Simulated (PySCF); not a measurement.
# C7H8 (Quadricyclane): levels of theory compared

Aim: a comparison of 6 runs (HF/STO-3G, B2PLYP/6-31G*, BHLYP/6-31G*, wB97M-V/6-31G*, wB97X/6-31G*, SCS-MP2/6-31G*) of C7H8 (Quadricyclane). 

The results are computed with PySCF 2.14.0.

1 further run of the same task is left out (set aside as unsound or not needed).

## Step 1: The system as given

C7H8: 15 atoms, total charge 0, spin state singlet. SMILES: `C1C2C3C2C2C1C32`. The coordinates come from a PBE0-D4/def2-TZVP relaxation. This is one conformer, not always the lowest.

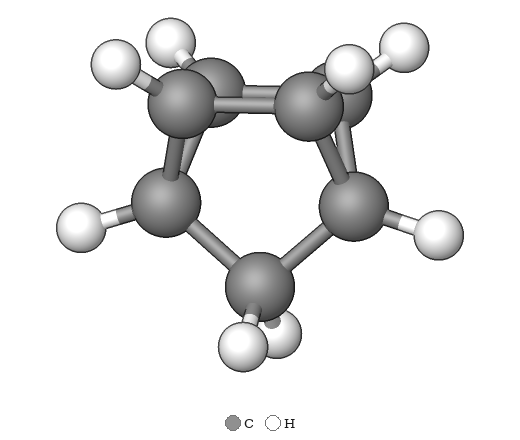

Viewed from a chosen angle; carbon grey, hydrogen white.

## Step 2: A single-point energy at HF/STO-3G (run 1)

The input, input.py:

```python
# Quadricyclane
from pyscf import gto

system = gto.M(
    atom='''
C       -0.644260      -0.413460       1.245220
C        0.666190      -0.832090       0.633340
C        0.581190      -0.808760      -0.870740
C        1.279220       0.307050      -0.139050
C        0.096850       1.243890      -0.439770
C       -1.090450       0.559810       0.186650
C       -0.601210       0.128070      -1.171390
H       -1.337360      -1.252780       1.355620
H       -0.512640       0.065510       2.220060
H        1.319210      -1.552700       1.109270
H        0.991480      -1.569100      -1.519500
H        2.327750       0.566920      -0.118850
H        0.143570       2.297530      -0.674350
H       -2.026820       1.098580       0.258410
H       -1.192740       0.161490      -2.074900
''',
    max_memory=1860,
    basis='sto-3g',
    verbose=4,
)

mf = system.RHF()
mf.conv_tol = 1e-10
mf.kernel()
if not mf.converged:
    mf = mf.newton().run(mf.mo_coeff, mf.mo_occ)

e_final = mf.e_tot
print('Final energy', e_final)
```

Launch:

```sh
$ OMP_NUM_THREADS=1 python input.py
```

What it wrote:

```text
PySCF version 2.14.0

[... 65 lines left out ...]
converged SCF energy = -266.413323034299
Final energy -266.4133230342988
```

Wall time 1.2 s (1 thread of Intel Xeon at 2.70GHz, shared host); peak memory 0.12 GiB.

## Step 3: A single-point energy at B2PLYP/6-31G(d) (spherical functions) (run 2)

The input, start.xyz:

```xyz
15

C     -0.644260    -0.413460     1.245220
C      0.666190    -0.832090     0.633340
C      0.581190    -0.808760    -0.870740
C      1.279220     0.307050    -0.139050
C      0.096850     1.243890    -0.439770
C     -1.090450     0.559810     0.186650
C     -0.601210     0.128070    -1.171390
H     -1.337360    -1.252780     1.355620
H     -0.512640     0.065510     2.220060
H      1.319210    -1.552700     1.109270
H      0.991480    -1.569100    -1.519500
H      2.327750     0.566920    -0.118850
H      0.143570     2.297530    -0.674350
H     -2.026820     1.098580     0.258410
H     -1.192740     0.161490    -2.074900
```

The input, run.py:

```python
# Quadricyclane
from pyscf import gto, dft, mp

mol = gto.M(
    atom='start.xyz',
    spin=0,
    verbose=4,
    basis='6-31g*',
    max_memory=1860,
)

mf = dft.RKS(mol, xc='0.53*HF + 0.47*B88, 0.73*LYP')
mf.grids.level = 5
mf.conv_tol = 1e-10
mf.kernel()
if not mf.converged:
    mf = mf.newton().run(mf.mo_coeff, mf.mo_occ)

pt = mp.MP2(mf, frozen=7).run()
energy = mf.e_tot + 0.27 * pt.e_corr
print('PT2 part  %.8f' % (0.27 * pt.e_corr))
print('Final energy', energy)
```

Launch:

```sh
$ OMP_NUM_THREADS=1 python run.py
```

What it wrote:

```text
PySCF version 2.14.0

[... 83 lines left out ...]
converged SCF energy = -270.822568445686
[... 1 line left out ...]
******** <class 'pyscf.mp.mp2.RMP2'> ********
nocc = 18, nmo = 107
frozen orbitals 7
E(RMP2) = -271.9156496126  E_corr = -1.09308116691447
E(SCS-RMP2) = -271.887014240099  E_corr = -1.06444579441339
E_corr(same-spin) = -0.28529031448151
E_corr(oppo-spin) = -0.807790852432961
PT2 part  -0.29513192
Final energy -271.1177003607526
```

Run time: 44 s. Hardware: 1 thread of Intel Xeon at 2.70GHz, shared host; peak memory 0.63 GiB.

## Step 4: The energy at BHLYP/6-31G(d) (spherical functions) (run 3)

The input, job.py:

```python
from pyscf import gto, dft

molecule = gto.M(
    atom=[
    ('C', (-0.644260, -0.413460, 1.245220)),
    ('C', (0.666190, -0.832090, 0.633340)),
    ('C', (0.581190, -0.808760, -0.870740)),
    ('C', (1.279220, 0.307050, -0.139050)),
    ('C', (0.096850, 1.243890, -0.439770)),
    ('C', (-1.090450, 0.559810, 0.186650)),
    ('C', (-0.601210, 0.128070, -1.171390)),
    ('H', (-1.337360, -1.252780, 1.355620)),
    ('H', (-0.512640, 0.065510, 2.220060)),
    ('H', (1.319210, -1.552700, 1.109270)),
    ('H', (0.991480, -1.569100, -1.519500)),
    ('H', (2.327750, 0.566920, -0.118850)),
    ('H', (0.143570, 2.297530, -0.674350)),
    ('H', (-2.026820, 1.098580, 0.258410)),
    ('H', (-1.192740, 0.161490, -2.074900)),
],
    basis='6-31g*',
    verbose=4,
    max_memory=1860,
)

mf = dft.RKS(molecule, xc='bhandhlyp')
mf.conv_tol = 1e-10
mf.grids.level = 5
mf.kernel()
if not mf.converged:
    mf = mf.newton().run(mf.mo_coeff, mf.mo_occ)

e_final = mf.e_tot
print(f'total energy: {e_final:.8f} hartree')
```

Launch:

```sh
$ OMP_NUM_THREADS=1 python job.py
```

What it wrote:

```text
PySCF version 2.14.0

[... 81 lines left out ...]
converged SCF energy = -271.272587328913
total energy: -271.27258733 hartree
```

It took 35 s on 1 thread of Intel Xeon at 2.70GHz, shared host; peak memory 0.63 GiB.

Runs 4 to 5 aren't shown in full; the table further down has their settings and results.

## Step 5: The energy at SCS-MP2/6-31G(d) (spherical functions) (run 6)

The input, run.py:

```python
from pyscf import gto, mp

mol = gto.M(
    atom='''
C     -1.217475    -0.781326     2.353125
C      1.258917    -1.572422     1.196839
C      1.098290    -1.528335    -1.645460
C      2.417375     0.580240    -0.262766
C      0.183020     2.350611    -0.831045
C     -2.060652     1.057888     0.352717
C     -1.136122     0.242017    -2.213606
H     -2.527244    -2.367411     2.561751
H     -0.968749     0.123796     4.195305
H      2.492946    -2.934178     2.096216
H      1.873626    -2.965169    -2.871439
H      4.398810     1.071324    -0.224594
H      0.271308     4.341702    -1.274337
H     -3.830135     2.076015     0.488324
H     -2.253952     0.305172    -3.920993
''',
    verbose=3,
    charge=0,
    max_memory=1860,
    unit='bohr',
    spin=0,
    basis='6-31g*',
)

mf = mol.RHF()
mf.conv_tol = 1e-10
mf.kernel()
if not mf.converged:
    mf = mf.newton().run(mf.mo_coeff, mf.mo_occ)

pt = mp.MP2(mf, frozen=7).run()
e_tot = mf.e_tot + 1.2 * pt.e_corr_os + pt.e_corr_ss / 3
print('E = %.10f Eh' % e_tot)
```

Launch:

```sh
$ OMP_NUM_THREADS=1 python run.py
```

What it wrote:

```text
converged SCF energy = -269.616852737383
E(RMP2) = -270.511022982957  E_corr = -0.894170245573498
E(SCS-RMP2) = -270.487905315229  E_corr = -0.871052577846391
E = -270.4879053152 Eh
```

Run time: 5.4 s. Hardware: 1 thread of Intel Xeon at 2.70GHz, shared host; peak memory 0.38 GiB.

## Step 6: Overview of the runs

| run | level | frozen core orbitals | integration grid | energy (Eh) | dipole moment (D) of the reference | HOMO energy (eV) | LUMO energy (eV) | wall time |
| --- | --- | --- | --- | --- | --- | --- | --- | --- |
| 1 | HF/STO-3G | – | – | -266.413323 | 0.02 | -7.85 | 11.26 | 1.2 s |
| 2 | B2PLYP/6-31G* (spherical functions) | 7 | 5 | -271.117700 | 0.06 | -7.15 | 4.28 | 44 s |
| 3 | BHLYP/6-31G* (spherical functions) | – | 5 | -271.272587 | 0.05 | -7.23 | 3.97 | 35 s |
| 4 | wB97M-V/6-31G* (spherical functions) | – | 5 | -271.330757 | 0.04 | -8.38 | 4.97 | 4.2 min |
| 5 | wB97X/6-31G* (spherical functions) | – | 5 | -271.389809 | 0.05 | -8.51 | 5.24 | 74 s |
| 6 | SCS-MP2/6-31G* (spherical functions) | 7 | – | -270.487905 | 0.07 | -8.94 | 6.58 | 5.4 s |

## Step 7: Results

```
                                          quantity          value
                               run 6: total energy  -270.48791 Eh
       run 6: dipole moment (Hartree–Fock density)         0.07 D
        run 6: HOMO energy (Hartree–Fock orbitals)       -8.94 eV
        run 6: LUMO energy (Hartree–Fock orbitals)        6.58 eV
      run 6: HOMO–LUMO gap (Hartree–Fock orbitals)       15.53 eV
run 6: correlation energy (7 core orbitals frozen)     -871.1 mEh
```

In words: Over runs 1, 2, 3, 4, 5 the dipole moment (its size) runs from 0.02 D (HF/STO-3G) to 0.06 D (B2PLYP/6-31G*). The two ends differ in method and basis. The two dipoles point in opposite directions. A double hybrid's value is that of its SCF part. Over runs 1, 2, 3, 4, 5 the HOMO–LUMO gap runs from 11.20 eV (BHLYP/6-31G*) to 19.12 eV (HF/STO-3G). Totals of different functionals can't be ranked against each other. In run 1 the basis is minimal, so the values are rough. All runs together took 6.9 min, the longest 4.2 min.
